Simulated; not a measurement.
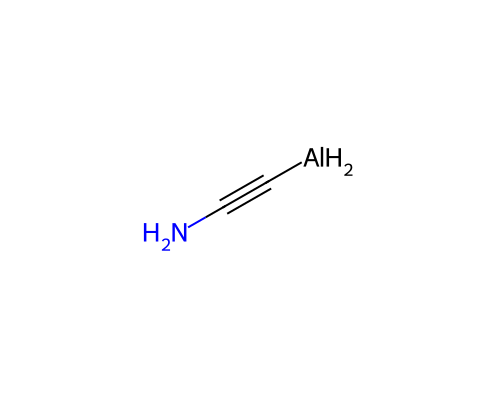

Figure made from data computed with an electronic-structure code.

> Transcribe the drawing into SMILES.

NC#[C][AlH2]

> What is the molecular formula?

C2H4AlN.

Run time: a run of the PBE0-D4/def2-TZVP relaxation behind this (8 atoms in its input) took 29 s of wall time on 2 threads of Arm Neoverse V1. The host was shared with other jobs. The program was a development build.
